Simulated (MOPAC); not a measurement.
**PM7 run of SiH2SeF2 (SMILES F[SiH](F)[SeH])**

Aim: the adiabatic ionisation energy of SiH2SeF2 at PM7, from 2 runs. 

Program for the calculation: MOPAC 23.2.5.

6 further runs of the same task are left out: 6 set aside as unsound or not needed.

## (1) The system as given

SiH2SeF2 has 6 atoms, charge 0, and is taken as a singlet. SMILES: `F[SiH](F)[SeH]`. All atoms were displaced at random from a relaxed shape. The run starts from this shape.

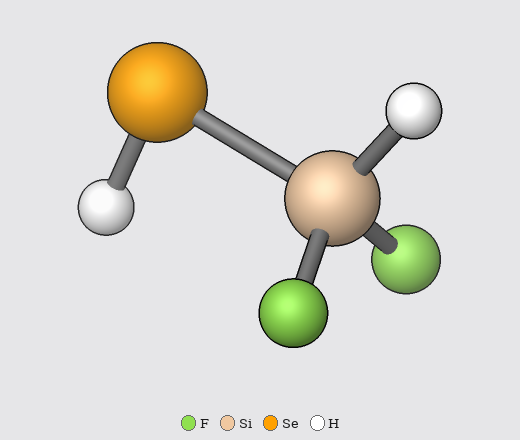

Viewed from a chosen angle; fluorine green, silicon light orange, selenium orange, hydrogen white.

## (2) A structure relaxation at PM7

job.mop reads:

```
PM7 MULLIK CYCLES=300 PRECISE EF DISP GNORM=0.01 AUX(PRECISION=6) THREADS=1
F2H2SeSi, PM7

F -0.257106 1 -1.648513 1 0.426232 1
Si 0.479672 1 -0.315037 1 0.010825 1
F 0.624036 1 -0.377932 1 -1.559715 1
Se -0.735215 1 1.487752 1 0.650197 1
H 1.786798 1 -0.254095 1 0.652458 1
H -1.883027 1 1.055588 1 -0.165364 1
```

The run is started by

```
$ mopac job.mop
```

job.out:

```text
MOPAC v23.2.5
PM7 CALCULATION RESULTS
[...]
 *  GNORM      - EXIT WHEN GRADIENT NORM DROPS BELOW 0.010
[...]
           Empirical Formula: H2 F2 Si Se  =     6 atoms
      MOLECULAR POINT GROUP   :   Cs
[...]
 CYCLE:     1 TIME:   0.000 TIME LEFT:  2.00D  GRAD.:    35.108 HEAT: -233.2863
[...]
 CYCLE:    29 TIME:   0.008 TIME LEFT:  2.00D  GRAD.:     0.010 HEAT: -234.3482
[...]
     SCF FIELD WAS ACHIEVED
[...]
                              SUM =       -234.34815 KCAL/MOL = FINAL HEAT OF FORMATION
          TOTAL ENERGY            =      -1224.68069 EV
          ELECTRONIC ENERGY       =      -2572.24484 EV
          CORE-CORE REPULSION     =       1347.56415 EV
          COSMO AREA              =        113.86 SQUARE ANGSTROMS
          COSMO VOLUME            =        103.24 CUBIC ANGSTROMS
          GRADIENT NORM           =          0.00985          =       0.00402 PER ATOM
          IONIZATION POTENTIAL    =          8.962239 EV
          HOMO LUMO ENERGIES (EV) =         -8.962 -1.180
          NO. OF FILLED LEVELS    =         13
          MOLECULAR WEIGHT        =        147.0581         POINT GROUP:  Cs
[...]
                             CARTESIAN COORDINATES
   1    F       -0.249583667    -1.644411375     0.403365947
   2   Si        0.458712981    -0.292946722     0.023113436
   3    F        0.615353053    -0.387280166    -1.538713987
   4   Se       -0.715485171     1.464675095     0.638085666
   5    H        1.766887292    -0.187065215     0.674237208
   6    H       -1.922069348     1.098982067    -0.136715683
           Empirical Formula: H2 F2 Si Se  =     6 atoms
      MOLECULAR POINT GROUP   :   Cs
[...]
              NET ATOMIC CHARGES AND DIPOLE CONTRIBUTIONS
  ATOM NO.   TYPE          CHARGE      No. of ELECS.   s-Pop       p-Pop       d-Pop
    1          F          -0.326826        7.3268     1.92136     5.40547
    2         Si           0.349255        3.6507     0.84519     2.52673     0.27882
    3          F          -0.326825        7.3268     1.92136     5.40546
    4         Se           0.120010        5.8800     1.93084     3.94915
    5          H           0.115339        0.8847     0.88466
    6          H           0.069047        0.9310     0.93095
 DIPOLE           X         Y         Z       TOTAL
 POINT-CHG.     0.124     3.803     2.517     4.562
 HYBRID        -0.873    -1.777    -1.540     2.508
 SUM           -0.749     2.026     0.977     2.370
[...]
 * JOB ENDED NORMALLY *
[...]
```

It took 0.08 s on 1 thread of Arm Neoverse V1, shared host.

The path in brief:

```csv
step,energy from the first frame kept (eV),largest force (eV/Å)
0,0.0000,1.1552
2,-0.0388,0.4075
4,-0.0409,0.3438
6,-0.0437,0.0507
8,-0.0447,0.0447
10,-0.0456,0.0591
12,-0.0460,0.0309
14,-0.0460,0.0055
16,-0.0460,0.0030
18,-0.0460,0.0018
20,-0.0460,0.0006
22,-0.0460,0.0005
24,-0.0460,0.0009
26,-0.0460,0.0007
28,-0.0460,0.0002
```

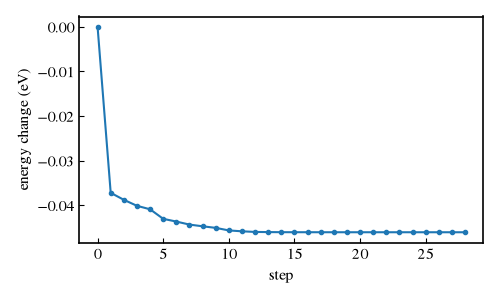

Energy along the run.

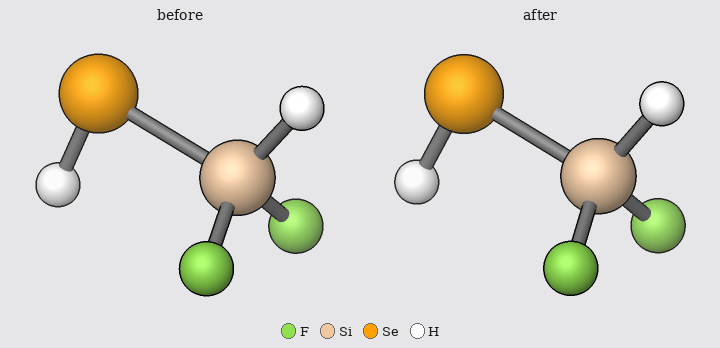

Before and after, at one scale.

After the run. Bond lengths: F1–Si2 1.572 Å, Si2–F3 1.572 Å, Si2–Se4 2.201 Å, Si2–H5 1.465 Å, Se4–H6 1.480 Å. Angles: F1–Si2–F3 103.5°, F1–Si2–Se4 112.2°, F3–Si2–Se4 112.2°, F1–Si2–H5 110.9°, F3–Si2–H5 110.9°, Se4–Si2–H5 107.1°, Si2–Se4–H6 95.2°.

## (3) The doublet cation: a structure relaxation at PM7

f2h2sesi.mop reads:

```
PM7 CHARGE=1 DOUBLET GNORM=0.05 CYCLES=300 DISP THREADS=1 AUX(PRECISION=6)
F2H2SeSi, PM7

F     -0.249584 +1    -1.644411 +1     0.403366 +1
Si     0.458713 +1    -0.292947 +1     0.023113 +1
F      0.615353 +1    -0.387280 +1    -1.538714 +1
Se    -0.715485 +1     1.464675 +1     0.638086 +1
H      1.766887 +1    -0.187065 +1     0.674237 +1
H     -1.922069 +1     1.098982 +1    -0.136716 +1
```

The run is started by

```
$ mopac f2h2sesi.mop
```

f2h2sesi.out:

```text
MOPAC v23.2.5
PM7 CALCULATION RESULTS
[...]
 *  GNORM      - EXIT WHEN GRADIENT NORM DROPS BELOW 0.050
[...]
           Empirical Formula: H2 F2 Si Se  =     6 atoms
      MOLECULAR POINT GROUP   :   Cs
[...]
 CYCLE:     1 TIME:   0.008 TIME LEFT:  2.00D  GRAD.:    47.592 HEAT: -29.57968
[...]
 CYCLE:    22 TIME:   0.000 TIME LEFT:  2.00D  GRAD.:     0.042 HEAT: -31.10290
[...]
     SCF FIELD WAS ACHIEVED
[...]
                              SUM =        -31.10290 KCAL/MOL = FINAL HEAT OF FORMATION
          TOTAL ENERGY            =      -1215.86725 EV
          ELECTRONIC ENERGY       =      -2563.00645 EV
          CORE-CORE REPULSION     =       1347.13921 EV
          COSMO AREA              =        113.47 SQUARE ANGSTROMS
          COSMO VOLUME            =        103.51 CUBIC ANGSTROMS
          GRADIENT NORM           =          0.04158          =       0.01697 PER ATOM
          IONIZATION POTENTIAL    =         14.381441 EV
          ALPHA SOMO LUMO (EV)    =        -14.381 -6.328
          BETA  SOMO LUMO (EV)    =        -15.638 -8.662
          NO. OF ALPHA ELECTRONS  =         13
          NO. OF BETA  ELECTRONS  =         12
          MOLECULAR WEIGHT        =        147.0581         POINT GROUP:  Cs
[...]
                             CARTESIAN COORDINATES
   1    F       -0.284381700    -1.606850503     0.449402099
   2   Si        0.507289255    -0.337093955     0.015726388
   3    F        0.599797131    -0.320526887    -1.539331748
   4   Se       -0.726966059     1.451143842     0.625623967
   5    H        1.831292678    -0.263467498     0.652034917
   6    H       -1.922662840     1.075302930    -0.162407945
           Empirical Formula: H2 F2 Si Se  =     6 atoms
      MOLECULAR POINT GROUP   :   Cs
[...]
              NET ATOMIC CHARGES AND DIPOLE CONTRIBUTIONS
  ATOM NO.   TYPE          CHARGE      No. of ELECS.   s-Pop       p-Pop       d-Pop
    1          F          -0.285583        7.2856     1.91988     5.36570
    2         Si           0.405027        3.5950     0.85370     2.45979     0.28149
    3          F          -0.285685        7.2857     1.91987     5.36581
    4         Se           0.952986        5.0470     1.93040     3.11662
    5          H           0.139528        0.8605     0.86047
    6          H           0.073727        0.9263     0.92627
 DIPOLE           X         Y         Z       TOTAL
 POINT-CHG.    -1.010     6.571     3.802     7.658
 HYBRID        -0.945    -1.772    -1.575     2.552
 SUM           -1.955     4.799     2.227     5.640
[...]
                    (S**2)  =    0.751361
[...]
 * JOB ENDED NORMALLY *
[...]
```

Run time: 0.08 s. Hardware: 1 thread of Arm Neoverse V1, shared host.

Steps, from the record of the run:

```csv
step,energy from the first frame kept (eV),largest force (eV/Å)
0,0.0000,1.7357
1,-0.0019,1.7574
2,-0.0423,0.6504
3,-0.0474,0.5201
4,-0.0548,0.1323
5,-0.0588,0.1288
6,-0.0609,0.1112
7,-0.0618,0.1044
8,-0.0632,0.1069
9,-0.0644,0.1071
10,-0.0651,0.0525
11,-0.0653,0.0399
12,-0.0656,0.0443
13,-0.0657,0.0463
14,-0.0659,0.0321
15,-0.0660,0.0173
16,-0.0660,0.0222
17,-0.0660,0.0147
18,-0.0660,0.0036
19,-0.0661,0.0021
20,-0.0661,0.0011
21,-0.0661,0.0010
```

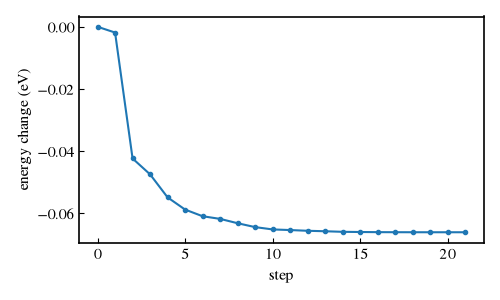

Energy along the run.

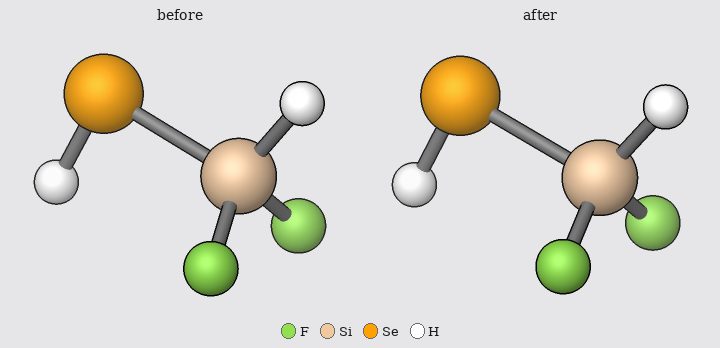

Before and after, at one scale.

After the run. Bond lengths: F1–Si2 1.558 Å, Si2–F3 1.558 Å, Si2–Se4 2.257 Å, Si2–H5 1.471 Å, Se4–H6 1.481 Å. Angles: F1–Si2–F3 108.5°, F1–Si2–Se4 107.0°, F3–Si2–Se4 107.1°, F1–Si2–H5 112.2°, F3–Si2–H5 112.2°, Se4–Si2–H5 109.6°, Si2–Se4–H6 95.5°.

## (4) Outcome

At PM7:

| quantity | value |
| --- | --- |
| run 1, PM7: total energy at the end | -45.00619 Eh |
| run 1, PM7: dipole moment | 2.37 D |
| run 1, PM7: HOMO energy | -8.96 eV |
| run 1, PM7: LUMO energy | -1.18 eV |
| run 1, PM7: HOMO–LUMO gap | 7.78 eV |
| run 1, PM7: dispersion energy | -0.28 kJ/mol |
| run 1, PM7: heat of formation | -234.3 kcal/mol |
| doublet cation: total energy at the end | -44.68230 Eh |
| doublet cation: HOMO energy (over α and β) | -14.38 eV |
| doublet cation: LUMO energy (over α and β) | -8.66 eV |
| doublet cation: dispersion energy | -0.27 kJ/mol |
| doublet cation: heat of formation | -31.1 kcal/mol |
| doublet cation: ⟨S²⟩ | 0.751 |
| adiabatic ionisation energy (to the doublet cation, no zero-point term) | 8.814 eV |

The adiabatic ionisation energy (to the doublet cation, no zero-point term) is 8.81 eV (850 kJ/mol). The optimisation (run 1, PM7) took 28 steps and changed the energy by -0.046 eV. Mulliken charges (run 1, PM7) run from -0.41 on F1 to +0.77 on Si2. The optimisation (doublet cation) took 21 steps and changed the energy by -0.066 eV.
